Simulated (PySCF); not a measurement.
# C2H4BrClSi: core binding energies at several levels of theory, part 3 of 4

PySCF 2.14.0. Atoms count from 0.

### 8 Core-electron binding energies: SCAN, X2C

The job: settings as JSON, then the geometry in Å.

```
{"job": {"kind": "xps", "basis": "pcX-1"}, "charge": 0, "multiplicity": 1}
Cl    -1.049521    -1.711718    -1.243632
C     -0.415284    -0.745926     0.089146
Br    -0.839415    -1.479656     1.821708
C     -0.613200     0.761687    -0.044254
Si     1.176769     0.215952    -0.135032
H     -0.974465     1.279890     0.850684
H     -1.122120     1.081018    -0.960808
H      2.052080     0.415916     1.043198
H      1.838992     0.161893    -1.459270
```

Method: delta-SCF UKS SCAN, pcX-1 on the ionised atom, pcseg-1 elsewhere, spin-free X2C.

Output:

```text
ground state, core basis on atom 0 (Cl), 133 functions
  cycle   1  E = -3428.83431682  |g| = 3.68e-01
  cycle   2  E = -3428.79610616  |g| = 5.01e-01
  cycle   3  E = -3428.86924543  |g| = 5.32e-02
  cycle   4  E = -3428.87001165  |g| = 2.67e-02
  cycle   5  E = -3428.87016069  |g| = 1.12e-02
  cycle   6  E = -3428.87019230  |g| = 4.00e-03
  cycle   7  E = -3428.87019778  |g| = 8.59e-04
  cycle   8  E = -3428.87019772  |g| = 2.22e-04
  E(ground) = -3429.03962923 Eh
hole in Cl 1s of atom 0
  cycle   1  E = -3323.66314642  |g| = 5.47e+00
  cycle   2  E = -3323.72206210  |g| = 2.29e+00
  cycle   3  E = -3323.99187969  |g| = 1.24e+00
  cycle   4  E = -3324.79411957  |g| = 4.83e-01
  cycle   5  E = -3324.88356025  |g| = 2.46e-01
  cycle   6  E = -3324.91302841  |g| = 5.94e-02
  cycle   7  E = -3324.91463588  |g| = 2.80e-02
  cycle   8  E = -3324.91506378  |g| = 6.18e-03
  cycle   9  E = -3324.91508660  |g| = 1.42e-03
  cycle  10  E = -3324.91508990  |g| = 2.73e-04
  E(ion) = -3325.09095800 Eh   <S^2> = 0.7529   hole on atom = 1.000   binding energy = 2828.587 eV
hole in Cl 2p of atom 0
  cycle   1  E = -3420.79702932  |g| = 1.70e+00
  cycle   2  E = -3420.39794181  |g| = 1.47e+00
  cycle   3  E = -3420.97603343  |g| = 6.81e-01
  cycle   4  E = -3421.24291898  |g| = 2.17e-01
  cycle   5  E = -3421.26092822  |g| = 1.05e-01
  cycle   6  E = -3421.26675382  |g| = 2.75e-02
  cycle   7  E = -3421.26715535  |g| = 8.31e-03
  cycle   8  E = -3421.26719490  |g| = 2.01e-03
  cycle   9  E = -3421.26719465  |g| = 4.76e-04
  E(ion) = -3421.44365318 Eh   <S^2> = 0.7521   hole on atom = 1.001   binding energy = 206.697 eV
  2p3/2 = 206.081 eV   2p1/2 = 207.724 eV
ground state, core basis on atom 1 (C), 121 functions
  cycle   1  E = -3428.69146598  |g| = 3.24e-02
  cycle   2  E = -3428.69103167  |g| = 4.96e-02
  cycle   3  E = -3428.69162506  |g| = 1.18e-02
  cycle   4  E = -3428.69166136  |g| = 4.74e-03
  cycle   5  E = -3428.69166432  |g| = 1.05e-03
  cycle   6  E = -3428.69166464  |g| = 2.09e-04
  E(ground) = -3428.87371483 Eh
hole in C 1s of atom 1
  cycle   1  E = -3417.33906858  |g| = 1.53e+00
  cycle   2  E = -3415.39827174  |g| = 2.49e+00
  cycle   3  E = -3417.81088158  |g| = 5.22e-01
  cycle   4  E = -3417.91204980  |g| = 2.40e-01
  cycle   5  E = -3417.94103862  |g| = 6.30e-02
  cycle   6  E = -3417.94313529  |g| = 1.77e-02
  cycle   7  E = -3417.94330853  |g| = 5.67e-03
  cycle   8  E = -3417.94334123  |g| = 2.48e-03
  cycle   9  E = -3417.94334895  |g| = 1.29e-03
  cycle  10  E = -3417.94335142  |g| = 4.82e-04
  E(ion) = -3418.11899719 Eh   <S^2> = 0.7855   hole on atom = 1.000   binding energy = 292.651 eV
ground state, core basis on atom 3 (C), 121 functions
  cycle   1  E = -3428.69116723  |g| = 4.31e-02
  cycle   2  E = -3428.69036880  |g| = 6.94e-02
  cycle   3  E = -3428.69155911  |g| = 9.47e-03
  cycle   4  E = -3428.69157304  |g| = 6.45e-03
  cycle   5  E = -3428.69158127  |g| = 1.08e-03
  cycle   6  E = -3428.69158310  |g| = 1.06e-04
  E(ground) = -3428.87420950 Eh
hole in C 1s of atom 3
  cycle   1  E = -3417.42463618  |g| = 1.51e+00
  cycle   2  E = -3416.30510426  |g| = 2.05e+00
  cycle   3  E = -3417.89870254  |g| = 4.67e-01
  cycle   4  E = -3417.92721565  |g| = 4.03e-01
  cycle   5  E = -3418.00765789  |g| = 7.77e-02
  cycle   6  E = -3418.01034336  |g| = 1.59e-02
  cycle   7  E = -3418.01050076  |g| = 4.29e-03
  cycle   8  E = -3418.01051764  |g| = 2.02e-03
  cycle   9  E = -3418.01052104  |g| = 1.06e-03
  cycle  10  E = -3418.01052329  |g| = 4.44e-04
  E(ion) = -3418.19033987 Eh   <S^2> = 0.7716   hole on atom = 1.000   binding energy = 290.723 eV
ground state, core basis on atom 4 (Si), 133 functions
  cycle   1  E = -3428.78946193  |g| = 1.83e-01
  cycle   2  E = -3428.78893258  |g| = 6.03e-02
  cycle   3  E = -3428.78801630  |g| = 7.93e-02
  cycle   4  E = -3428.78982321  |g| = 1.50e-02
  cycle   5  E = -3428.78985954  |g| = 6.02e-03
  cycle   6  E = -3428.78987005  |g| = 2.92e-04
  E(ground) = -3428.93005308 Eh
hole in Si 1s of atom 4
  cycle   1  E = -3359.83803774  |g| = 4.35e+00
  cycle   2  E = -3359.55984603  |g| = 2.25e+00
  cycle   3  E = -3360.15560102  |g| = 1.01e+00
  cycle   4  E = -3360.83932248  |g| = 3.25e-01
  cycle   5  E = -3360.88979592  |g| = 1.80e-01
  cycle   6  E = -3360.90339834  |g| = 7.89e-02
  cycle   7  E = -3360.90679571  |g| = 2.00e-02
  cycle   8  E = -3360.90702986  |g| = 5.91e-03
  cycle   9  E = -3360.90704765  |g| = 1.54e-03
  cycle  10  E = -3360.90704975  |g| = 4.86e-04
  E(ion) = -3361.05448616 Eh   <S^2> = 0.7533   hole on atom = 1.000   binding energy = 1846.988 eV
hole in Si 2p of atom 4
  cycle   1  E = -3424.49278203  |g| = 1.23e+00
  cycle   2  E = -3424.04693973  |g| = 1.28e+00
  cycle   3  E = -3424.71046939  |g| = 3.90e-01
  cycle   4  E = -3424.81645745  |g| = 1.17e-01
  cycle   5  E = -3424.81904340  |g| = 9.28e-02
  cycle   6  E = -3424.82373055  |g| = 1.92e-02
  cycle   7  E = -3424.82390988  |g| = 8.12e-03
  cycle   8  E = -3424.82395138  |g| = 1.74e-03
  cycle   9  E = -3424.82395498  |g| = 5.39e-04
  cycle  10  E = -3424.82395373  |g| = 3.43e-04
  E(ion) = -3424.97470642 Eh   <S^2> = 0.7524   hole on atom = 1.002   binding energy = 107.630 eV
  2p3/2 = 107.392 eV   2p1/2 = 108.013 eV
```

Run time: 25 s. Hardware: 1 thread of Arm Neoverse V1, shared host; peak memory 0.51 GiB.

The holes in one table. −ε is the ground-state orbital energy:

| hole | stands for | environment | ΔSCF (eV; 2p as the shell's mean) | −ε (eV) | ⟨S²⟩ |
| --- | --- | --- | --- | --- | --- |
| Cl1s on Cl0 | Cl0 | chlorine bonded to C | 2828.59 | 2763.9 | 0.753 |
| Cl2p on Cl0 | Cl0 | chlorine bonded to C | 206.63 | 193.6 | 0.752 |
| C1s on C1 | C1 | three-membered-ring carbon bearing a halogen | 292.65 | 276.5 | 0.786 |
| C1s on C3 | C3 | three-membered-ring carbon | 290.72 | 274.2 | 0.772 |
| Si1s on Si4 | Si4 | silicon bonded to 2 C, 2 H, in a 3-membered ring | 1846.99 | 1794.1 | 0.753 |
| Si2p on Si4 | Si4 | silicon bonded to 2 C, 2 H, in a 3-membered ring | 107.60 | 97.0 | 0.752 |

With the spin-orbit splitting: Cl0 2p3/2 206.08, 2p1/2 207.72 eV; Si4 2p3/2 107.39, 2p1/2 108.01 eV. The table gives each 2p level as the mean over the whole 2p shell (two parts 2p3/2, one part 2p1/2), which differs a little from the single hole in the log.

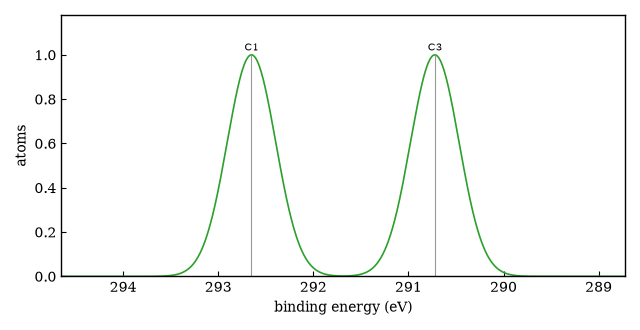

The C1s photoelectron lines, weighted by the number of atoms. Lines are broadened to a width of 0.60 eV (Gaussian).

### 9 Core holes by ΔSCF: SCAN, X2C

The job, as its differences from that of step 8:

```diff
@@ -1,2 +1,2 @@
-{"job": {"kind": "xps", "basis": "pcX-1"}, "charge": 0, "multiplicity": 1}
+{"job": {"kind": "xps", "basis": "def2-TZVP"}, "charge": 0, "multiplicity": 1}
 Cl    -1.049521    -1.711718    -1.243632
```

With the program's defaults for keys left out, this is: delta-SCF UKS SCAN, def2-TZVP on the ionised atom, pcseg-1 elsewhere, spin-free X2C.

Output:

```text
ground state, core basis on atom 0 (Cl), 130 functions
  cycle   1  E = -3428.68391544  |g| = 3.61e-01
  cycle   2  E = -3428.64564052  |g| = 5.00e-01
  cycle   3  E = -3428.71916854  |g| = 5.40e-02
  cycle   4  E = -3428.71989943  |g| = 3.11e-02
  cycle   5  E = -3428.72010751  |g| = 1.35e-02
  cycle   6  E = -3428.72015130  |g| = 3.51e-03
  cycle   7  E = -3428.72015800  |g| = 8.57e-04
  cycle   8  E = -3428.72015815  |g| = 2.53e-04
  E(ground) = -3428.88885681 Eh
hole in Cl 1s of atom 0
  cycle   1  E = -3323.50228328  |g| = 3.72e+00
  cycle   2  E = -3323.06121164  |g| = 2.05e+00
  cycle   3  E = -3323.61007643  |g| = 1.23e+00
  cycle   4  E = -3324.57756210  |g| = 2.47e-01
  cycle   5  E = -3324.57037863  |g| = 2.69e-01
  cycle   6  E = -3324.60868133  |g| = 3.22e-02
  cycle   7  E = -3324.60916408  |g| = 1.53e-02
  cycle   8  E = -3324.60928504  |g| = 4.68e-03
  cycle   9  E = -3324.60929654  |g| = 1.10e-03
  cycle  10  E = -3324.60929989  |g| = 2.67e-04
  E(ion) = -3324.78752485 Eh   <S^2> = 0.7526   hole on atom = 1.000   binding energy = 2832.742 eV
hole in Cl 2p of atom 0
  cycle   1  E = -3420.63702248  |g| = 1.62e+00
  cycle   2  E = -3419.81973367  |g| = 1.59e+00
  cycle   3  E = -3420.75887442  |g| = 7.13e-01
  cycle   4  E = -3421.06587321  |g| = 2.58e-01
  cycle   5  E = -3421.08782726  |g| = 1.52e-01
  cycle   6  E = -3421.09983333  |g| = 3.09e-02
  cycle   7  E = -3421.10031546  |g| = 1.13e-02
  cycle   8  E = -3421.10038382  |g| = 3.27e-03
  cycle   9  E = -3421.10038784  |g| = 8.33e-04
  cycle  10  E = -3421.10039031  |g| = 4.50e-04
  E(ion) = -3421.27650237 Eh   <S^2> = 0.7519   hole on atom = 1.001   binding energy = 207.143 eV
  2p3/2 = 206.541 eV   2p1/2 = 208.163 eV
ground state, core basis on atom 1 (C), 128 functions
  cycle   1  E = -3428.71795067  |g| = 2.78e-02
  cycle   2  E = -3428.71771882  |g| = 4.05e-02
  cycle   3  E = -3428.71815860  |g| = 1.08e-02
  cycle   4  E = -3428.71818787  |g| = 3.15e-03
  cycle   5  E = -3428.71818705  |g| = 7.29e-04
  cycle   6  E = -3428.71818583  |g| = 2.22e-04
  E(ground) = -3428.90049938 Eh
hole in C 1s of atom 1
  cycle   1  E = -3417.36275067  |g| = 1.49e+00
  cycle   2  E = -3415.41093983  |g| = 2.38e+00
  cycle   3  E = -3417.77679430  |g| = 5.91e-01
  cycle   4  E = -3417.92571850  |g| = 2.16e-01
  cycle   5  E = -3417.94936543  |g| = 7.29e-02
  cycle   6  E = -3417.95217812  |g| = 2.04e-02
  cycle   7  E = -3417.95240562  |g| = 6.75e-03
  cycle   8  E = -3417.95245224  |g| = 3.03e-03
  cycle   9  E = -3417.95246176  |g| = 1.67e-03
  cycle  10  E = -3417.95246889  |g| = 6.67e-04
  cycle  11  E = -3417.95246771  |g| = 3.14e-04
  E(ion) = -3418.12837176 Eh   <S^2> = 0.7858   hole on atom = 1.000   binding energy = 293.125 eV
ground state, core basis on atom 3 (C), 128 functions
  cycle   1  E = -3428.71287791  |g| = 1.65e-02
  cycle   2  E = -3428.71281115  |g| = 2.18e-02
  cycle   3  E = -3428.71293691  |g| = 4.31e-03
  cycle   4  E = -3428.71293510  |g| = 2.71e-03
  cycle   5  E = -3428.71293952  |g| = 7.24e-04
  cycle   6  E = -3428.71293928  |g| = 1.30e-04
  E(ground) = -3428.89598189 Eh
hole in C 1s of atom 3
  cycle   1  E = -3417.44439441  |g| = 1.48e+00
  cycle   2  E = -3416.34621098  |g| = 1.92e+00
  cycle   3  E = -3417.87393036  |g| = 5.15e-01
  cycle   4  E = -3417.93583183  |g| = 3.97e-01
  cycle   5  E = -3418.01301563  |g| = 7.95e-02
  cycle   6  E = -3418.01595867  |g| = 1.75e-02
  cycle   7  E = -3418.01614703  |g| = 4.11e-03
  cycle   8  E = -3418.01616436  |g| = 2.25e-03
  cycle   9  E = -3418.01616636  |g| = 1.03e-03
  cycle  10  E = -3418.01616737  |g| = 4.73e-04
  E(ion) = -3418.19615729 Eh   <S^2> = 0.7705   hole on atom = 1.000   binding energy = 291.157 eV
ground state, core basis on atom 4 (Si), 130 functions
  cycle   1  E = -3428.73837511  |g| = 4.14e-02
  cycle   2  E = -3428.73829322  |g| = 3.48e-02
  cycle   3  E = -3428.73848121  |g| = 1.59e-02
  cycle   4  E = -3428.73854218  |g| = 3.34e-03
  cycle   5  E = -3428.73854445  |g| = 7.73e-04
  cycle   6  E = -3428.73854691  |g| = 2.63e-04
  E(ground) = -3428.87971954 Eh
hole in Si 1s of atom 4
  cycle   1  E = -3359.76790699  |g| = 2.95e+00
  cycle   2  E = -3359.08671743  |g| = 2.04e+00
  cycle   3  E = -3359.92426786  |g| = 9.83e-01
  cycle   4  E = -3360.69045091  |g| = 2.10e-01
  cycle   5  E = -3360.69824859  |g| = 1.81e-01
  cycle   6  E = -3360.71620818  |g| = 4.17e-02
  cycle   7  E = -3360.71717119  |g| = 8.73e-03
  cycle   8  E = -3360.71721518  |g| = 2.75e-03
  cycle   9  E = -3360.71722382  |g| = 1.37e-03
  cycle  10  E = -3360.71722557  |g| = 6.52e-04
  cycle  11  E = -3360.71722830  |g| = 3.13e-04
  E(ion) = -3360.86521211 Eh   <S^2> = 0.7535   hole on atom = 1.000   binding energy = 1850.769 eV
hole in Si 2p of atom 4
  cycle   1  E = -3424.44137104  |g| = 1.19e+00
  cycle   2  E = -3423.80783463  |g| = 1.34e+00
  cycle   3  E = -3424.62263292  |g| = 4.36e-01
  cycle   4  E = -3424.76100895  |g| = 1.18e-01
  cycle   5  E = -3424.76226143  |g| = 1.05e-01
  cycle   6  E = -3424.76832299  |g| = 2.07e-02
  cycle   7  E = -3424.76853536  |g| = 8.25e-03
  cycle   8  E = -3424.76857196  |g| = 1.84e-03
  cycle   9  E = -3424.76858044  |g| = 5.79e-04
  cycle  10  E = -3424.76857911  |g| = 3.15e-04
  E(ion) = -3424.92138344 Eh   <S^2> = 0.7524   hole on atom = 1.003   binding energy = 107.712 eV
  2p3/2 = 107.484 eV   2p1/2 = 108.095 eV
```

Run time: 28 s. Hardware: 1 thread of Arm Neoverse V1, shared host; peak memory 0.51 GiB.

The holes in one table. −ε is the ground-state orbital energy:

| hole | stands for | environment | ΔSCF (eV; 2p as the shell's mean) | −ε (eV) | ⟨S²⟩ |
| --- | --- | --- | --- | --- | --- |
| Cl1s on Cl0 | Cl0 | chlorine bonded to C | 2832.74 | 2764.6 | 0.753 |
| Cl2p on Cl0 | Cl0 | chlorine bonded to C | 207.08 | 193.9 | 0.752 |
| C1s on C1 | C1 | three-membered-ring carbon bearing a halogen | 293.12 | 276.6 | 0.786 |
| C1s on C3 | C3 | three-membered-ring carbon | 291.16 | 274.3 | 0.770 |
| Si1s on Si4 | Si4 | silicon bonded to 2 C, 2 H, in a 3-membered ring | 1850.77 | 1795.0 | 0.754 |
| Si2p on Si4 | Si4 | silicon bonded to 2 C, 2 H, in a 3-membered ring | 107.69 | 97.0 | 0.752 |

With the spin-orbit splitting: Cl0 2p3/2 206.54, 2p1/2 208.16 eV; Si4 2p3/2 107.48, 2p1/2 108.09 eV. The table gives each 2p level as the mean over the whole 2p shell (two parts 2p3/2, one part 2p1/2), which differs a little from the single hole in the log.

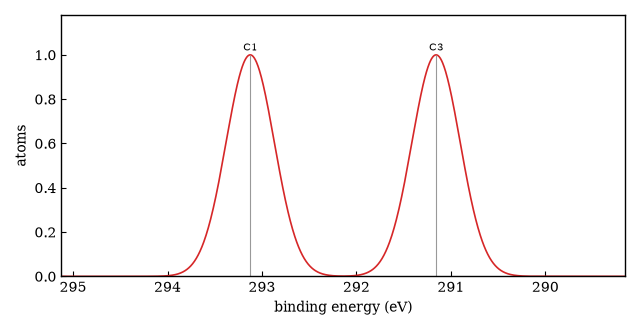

The C1s photoelectron lines, weighted by the number of atoms. Lines are broadened to a width of 0.60 eV (Gaussian).

[end of part 3 of 4]
